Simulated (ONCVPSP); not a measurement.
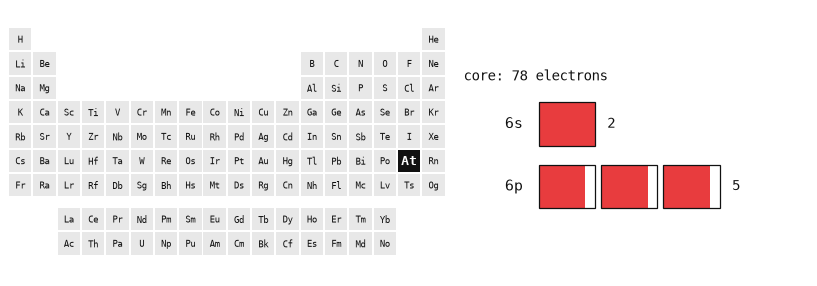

Fig. 1: Left, the place of astatine in the periodic table; right, the valence shells of the reference configuration: a box for each of the 2l + 1 orbitals, shaded by the share of the shell that is filled, with the electron count at the right.

Run report: At, pseudopotential generation

Astatine (At, Z = 85), core [Xe] 4f14 5d10, reference valence 6s2 6p5, valence charge 7. Computed at this level: ONCV potential, PBE, scalar-relativistic, made with ONCVPSP 4.0.1.

### Input file
```
# ATOM AND REFERENCE CONFIGURATION
# atsym  z   nc   nv     iexc    psfile
  At 85.00   13    2        4      upf
#
#   n    l    f
    1    0    2.00
    2    0    2.00
    2    1    6.00
    3    0    2.00
    3    1    6.00
    3    2   10.00
    4    0    2.00
    4    1    6.00
    4    2   10.00
    4    3   14.00
    5    0    2.00
    5    1    6.00
    5    2   10.00
    6    0    2.00
    6    1    5.00
#
# PSEUDOPOTENTIAL AND OPTIMIZATION
# lmax
    1
#
#   l,   rc,      ep,       ncon, nbas, qcut
    0    1.75    0.00    4    7    3.10
    1    2.00    0.00    5    8    4.70
#
# LOCAL POTENTIAL
# lloc, lpopt,  rc(5),   dvloc0
    4    5    1.15    0.00
#
# VANDERBILT-KLEINMAN-BYLANDER PROJECTORs
# l, nproj, debl
    0    2    2.20
    1    2    0.60
#
# MODEL CORE CHARGE
# icmod, fcfact, rcfact
    3    4.00    1.05
#
# LOG DERIVATIVE ANALYSIS
# epsh1, epsh2, depsh
   -2.00    5.00    0.02
#
# OUTPUT GRID
# rlmax, drl
    6.00    0.01
#
# TEST CONFIGURATIONS
# ncnf
    4
# nvcnf
#   n    l    f
    2
    6    0    2.00
    6    1    4.00
#
    2
    6    0    2.00
    6    1    3.00
#
    2
    6    0    2.00
    6    1    2.00
#
    2
    6    0    2.00
    6    1    1.00
#
```

Run as:
```bash
oncvpsp.x < At.dat > At.out
```

### Log (extracts)
```
ONCVPSP  (Optimized Norm-Conservinng Vanderbilt PSeudopotential)
scalar-relativistic version 4.0.1

#   n    l    f        energy (Ha)
    1    0    2.00    -3.5259078E+03
    2    0    2.00    -6.3919968E+02
    2    1    6.00    -5.4342919E+02
    3    0    2.00    -1.5595694E+02
    3    1    6.00    -1.2879705E+02
    3    2   10.00    -1.0241923E+02
    4    0    2.00    -3.6733021E+01
    4    1    6.00    -2.7841904E+01
    4    2   10.00    -1.7958940E+01
    4    3   14.00    -7.1474261E+00
    5    0    2.00    -6.8546712E+00
    5    1    6.00    -4.2933708E+00
    5    2   10.00    -1.4561450E+00
    6    0    2.00    -7.1198927E-01
    6    1    5.00    -2.4501323E-01

Reference configufation results
  iterations    24
  all-electron total energy (Ha)   -2.28679255D+04

Begin loop to  construct optimized pseudo wave functions
and semi-local pseudopoentials for all angular momenta

   Wellstate for l =  0  n =  8
     eigenvalue =   1.4880
     asymptotic potential =   1.9880
     half-point radius =  4.4068

Calculating optimized projector #   1

 for l=   0

    Fraction of norm inside rc  0.405591
    Optimizing pswf for qcut=   3.11 a_B^-1,  ecut=   4.83 Ha
    Residual kinetic energy error=  2.85D-02 Ha

    Energy error per electron        Cutoff
         Ha          eV             Ha
         0.01000     0.27211        7.63
         0.00100     0.02721       29.19
         0.00010     0.00272       37.11
         0.00001     0.00027       42.31

Calculating optimized projector #   2

 for l=   0

    Fraction of norm inside rc  0.084964
    Optimizing pswf for qcut=   3.11 a_B^-1,  ecut=   4.83 Ha
    Residual kinetic energy error=  5.09D-02 Ha

    Energy error per electron        Cutoff
         Ha          eV             Ha
         0.01000     0.27211        7.75
         0.00100     0.02721       36.40
         0.00010     0.00272       55.98
         0.00001     0.00027       69.51

   Wellstate for l =  1  n =  7
     eigenvalue =   0.3550
     asymptotic potential =   0.8550
     half-point radius =  6.0766

Calculating optimized projector #   1

 for l=   1

    Fraction of norm inside rc  0.271240
    Optimizing pswf for qcut=   4.71 a_B^-1,  ecut=  11.09 Ha
    Residual kinetic energy error=  1.11D-03 Ha

    Energy error per electron        Cutoff
         Ha          eV             Ha
         0.01000     0.27211        3.95
         0.00100     0.02721       12.19
         0.00010     0.00272       44.20
         0.00001     0.00027       51.19

Calculating optimized projector #   2

 for l=   1

    Fraction of norm inside rc  0.118754
    Optimizing pswf for qcut=   4.71 a_B^-1,  ecut=  11.09 Ha
    Residual kinetic energy error=  3.04D-04 Ha

    Energy error per electron        Cutoff
         Ha          eV             Ha
         0.01000     0.27211        5.37
         0.00100     0.02721        9.03
         0.00010     0.00272       34.93
         0.00001     0.00027       62.61

Construct Vanderbilt / Kleinmman-Bylander projectors

B matrix Hermiticity error, ll=   0
   1   2   -2.1401E-04

  Orthonormal projector coefficients  1.4589E+01  2.2249E+00

B matrix Hermiticity error, ll=   1
   1   2    3.5207E-05

  Orthonormal projector coefficients -1.1917E+02  5.0370E+00

Model core correction analysis
  based on d2Exc/dn_idn_j

d2excae - all-electron derivatives

   -2.203760D-02   -1.627075D-02
   -1.627055D-02   -1.898332D-02

d2excps - pseudofunction derivatives with no core correction

   -3.483682D-02   -2.108179D-02
   -2.108397D-02   -2.056639D-02

rms 2nd derivative error    7.291115E-03

rmatch, rhocmatch    1.6901    1.1628

Teter function model core charge with specified parameters

d2excps - pseudofunction derivatives with core correction

   -2.955284D-02   -1.920286D-02
   -1.920402D-02   -2.008118D-02

rms 2nd derivative error    4.326857E-03

Pseudoatom total energy  -11.150003

Diagnostic tests using Vanderbilt-Kleinman-Bylander pseudopotentials
  1 or more projectors used as specified by nproj input data

   l    rcore       rmatch      e in        delta e   norm test  slope test

   0   1.7518481   1.8050380  -0.7119893  -0.0000047   1.0000783   1.0001216
   0   1.7518481   1.8050380   1.4880107   0.0000022   1.0003684   1.0003684

   1   2.0102497   2.0712853  -0.2450132   0.0000006   1.0000463   1.0000148
run_diag: lschvkbbe ERROR   2   2   1  60  3.54986772E-01  2.87357507E-01
   1   2.0102497   2.0712853   0.3549868  -0.0676293   0.0054945   0.0065156

 Testing for bound ghosts
   n   l    E NL Schr. Eq   E Basis Diag.   E Cutoff

       0                       -6.509936     60.85  WARNING - GHOST(-)
   1   0       -0.711994       -0.710584     60.85

       1                     -101.944046     74.37  WARNING - GHOST(-)
       1                       -3.277503     74.37  WARNING - GHOST(-)
   2   1       -0.245013       -0.238640     74.37

 Testing for highly-localized positive-energy ghosts
       l    <radius>/rc     E Basis Diag.   E Cutoff

Test configuration 0

   n   l     f        eae           eps        diff
   1   0  2.0000-3525.90782463
   2   0  2.0000 -639.19967715
   2   1  6.0000 -543.42919393
   3   0  2.0000 -155.95694327
   3   1  6.0000 -128.79705106
   3   2 10.0000 -102.41922973
   4   0  2.0000  -36.73302083
   4   1  6.0000  -27.84190442
   4   2 10.0000  -17.95893962
   4   3 14.0000   -7.14742611
   5   0  2.0000   -6.85467115
   5   1  6.0000   -4.29337083
   5   2 10.0000   -1.45614503
   6   0  2.0000   -0.71198927   -0.71199397   -4.70D-06
   6   1  5.0000   -0.24501323   -0.24501262    6.10D-07

    Total energies and differences
      AE_ref= -2.28679255D+04  AE_tst= -2.28679255D+04  dif=  0.00D+00
      PS_ref= -1.11500030D+01  PS_tst= -1.11500030D+01  dif= -5.33D-15
      PSP excitation error=  5.33D-15

Test configuration 1

   n   l     f        eae           eps        diff
   1   0  2.0000-3526.24160314
   2   0  2.0000 -639.53243997
   2   1  6.0000 -543.76203801
   3   0  2.0000 -156.28927507
   3   1  6.0000 -129.12938795
   3   2 10.0000 -102.75155250
   4   0  2.0000  -37.06503413
   4   1  6.0000  -28.17387823
   4   2 10.0000  -18.29086013
   4   3 14.0000   -7.47928681
   5   0  2.0000   -7.18556104
   5   1  6.0000   -4.62401793
   5   2 10.0000   -1.78542572
   6   0  2.0000   -1.02410214   -1.02488771   -7.86D-04
   6   1  4.0000   -0.53167626   -0.53194430   -2.68D-04

    Total energies and differences
      AE_ref= -2.28679255D+04  AE_tst= -2.28675402D+04  dif=  3.85D-01
      PS_ref= -1.11500030D+01  PS_tst= -1.07644049D+01  dif=  3.86D-01
      PSP excitation error= -2.94D-04

Test configuration 2

   n   l     f        eae           eps        diff
   1   0  2.0000-3526.62044434
   2   0  2.0000 -639.90940114
   2   1  6.0000 -544.13914219
   3   0  2.0000 -156.66541261
   3   1  6.0000 -129.50553268
   3   2 10.0000 -103.12767897
   4   0  2.0000  -37.44053112
   4   1  6.0000  -28.54929243
   4   2 10.0000  -18.66616850
   4   3 14.0000   -7.85447894
   5   0  2.0000   -7.55881277
   5   1  6.0000   -4.99670700
   5   2 10.0000   -2.15545768
   6   0  2.0000   -1.36852971   -1.37076131   -2.23D-03
   6   1  3.0000   -0.84792183   -0.84873601   -8.14D-04

    Total energies and differences
      AE_ref= -2.28679255D+04  AE_tst= -2.28668529D+04  dif=  1.07D+00
      PS_ref= -1.11500030D+01  PS_tst= -1.00762147D+01  dif=  1.07D+00
      PSP excitation error= -1.17D-03

Test configuration 3

   n   l     f        eae           eps        diff
   1   0  2.0000-3527.03698057
   2   0  2.0000 -640.32310188
   2   1  6.0000 -544.55305339
   3   0  2.0000 -157.07784334
   3   1  6.0000 -129.91797240
   3   2 10.0000 -103.54009837
   4   0  2.0000  -37.85194815
   4   1  6.0000  -28.96057619
   4   2 10.0000  -19.07728653
   4   3 14.0000   -8.26541695
   5   0  2.0000   -7.96669666
   5   1  6.0000   -5.40363414
   5   2 10.0000   -2.55825680
   6   0  2.0000   -1.73768693   -1.74170676   -4.02D-03
   6   1  2.0000   -1.18711468   -1.18825611   -1.14D-03

    Total energies and differences
      AE_ref= -2.28679255D+04  AE_tst= -2.28658376D+04  dif=  2.09D+00
      PS_ref= -1.11500030D+01  PS_tst= -9.05937076D+00  dif=  2.09D+00
      PSP excitation error= -2.73D-03

Test configuration 4

   n   l     f        eae           eps        diff
   1   0  2.0000-3527.48677924
   2   0  2.0000 -640.76903462
   2   1  6.0000 -544.99926859
   3   0  2.0000 -157.52201692
   3   1  6.0000 -130.36215655
   3   2 10.0000 -103.98426160
   4   0  2.0000  -38.29469460
   4   1  6.0000  -29.40313325
   4   2 10.0000  -19.51961236
   4   3 14.0000   -8.70749363
   5   0  2.0000   -8.40449263
   5   1  6.0000   -5.84000251
   5   2 10.0000   -2.98885017
   6   0  2.0000   -2.12686079   -2.13182949   -4.97D-03
   6   1  1.0000   -1.54513274   -1.54485957    2.73D-04

    Total energies and differences
      AE_ref= -2.28679255D+04  AE_tst= -2.28644737D+04  dif=  3.45D+00
      PS_ref= -1.11500030D+01  PS_tst= -7.69400630D+00  dif=  3.46D+00
      PSP excitation error= -4.12D-03
```

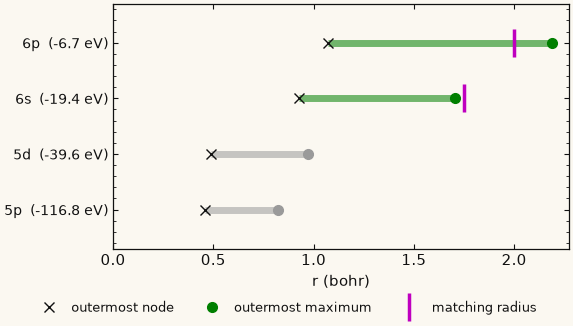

Fig. 2: Outer shells of the all-electron reference atom: each bar runs from the outermost node (or the nucleus) to the outermost maximum of u(r); the tick is the radius chosen for the pseudo-wave. Shells without a tick have no pseudo-wave of their own. Levels, nodes and maxima are from ld1.x, scalar-relativistic.

- Radii against the shells: 6s: 1.75 bohr, outside the maximum; 6p: 2.00 bohr, between node and maximum.

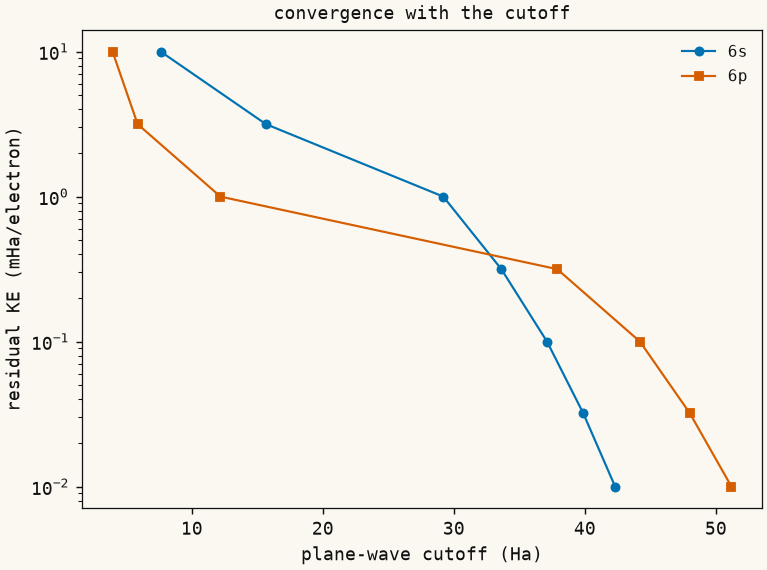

Fig. 3: Residual kinetic energy of the pseudo-waves (the first of each channel, and further valence shells) beyond the plane-wave cutoff, as the generator prints it.

- Hardest wave at 1 mHa per electron: 6s, with rc = 1.75 bohr and qcut = 3.1 1/bohr. The optimisation minimises, but can't always remove, the kinetic energy above qcut²/2 = 4.8 Ha, and a larger rc would as a rule soften the wave at some cost in transferability.
- Cutoffs for the occupied states: 29 Ha for 1 mHa and 44 Ha for 0.1 mHa per electron. The first is set by 6s.
- Cutoffs for 1 mHa per electron: 6s: 29 Ha; 6p: 12 Ha. The potential isn't sound: its ghost test gives GHOST(-) flagged for s at -177.1 eV, p at -2774.0 eV, p at -89.2 eV; no localised positive-energy state flagged.

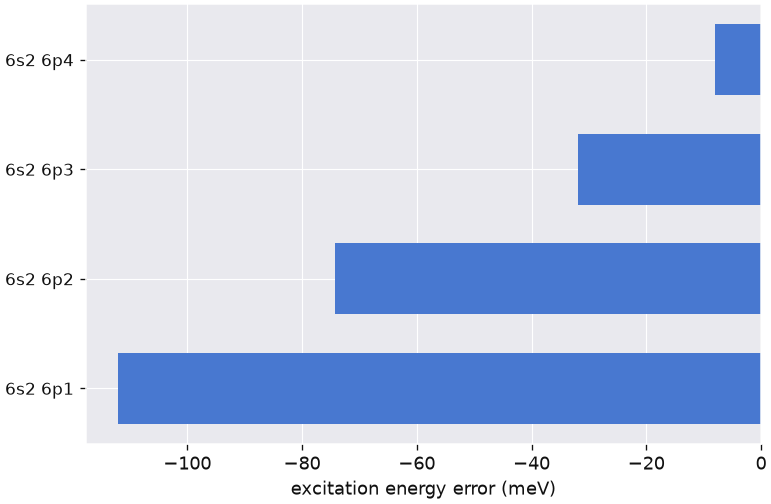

Fig. 4: Errors, all-electron minus pseudo, of the energies of valence configurations relative to the unpolarised reference 6s2 6p5.

- Worst configuration: 6s2 6p1 (charge +4): the error is -112 meV on an all-electron energy of +93.93 eV relative to the reference, or 0.12 %.
- Configurations within 10 meV and within 50 meV: 1 and 2 of 4.
- Errors in meV: 6s2 6p4: -8.0; 6s2 6p3: -32; 6s2 6p2: -74; 6s2 6p1: -112.

### Summary

- outcome: generated, with a ghost state
- cutoffs needed: 29 Ha and 44 Ha (the cutoffs at which the residual kinetic energy of the hardest occupied pseudo-wave falls to 1 and 0.1 mHa per electron)
- ghost test: GHOST(-) flagged for s at -177.1 eV, p at -2774.0 eV, p at -89.2 eV; no localised positive-energy state flagged
- largest excitation error: -112 meV (all-electron minus pseudo) for 6s2 6p1, out of 4 test configurations
- rms error of d²Exc/dni dnj: 7.29 mHa without and 4.33 mHa with the model core
- range over which the phases arctan(r R′/R) at the test radius agree within 0.05 rad (a looser test near the poles than one of phase shifts): s: up to about 4.4 Ha; p: up to about 4.5 Ha; d: not judged, local potential alone; f: not judged, local potential alone
- hardware: 1 CPU thread, shared host
- wall time: 4.4 s

### Remarks

The potential has a bound ghost state, so it can't be used as it stands.
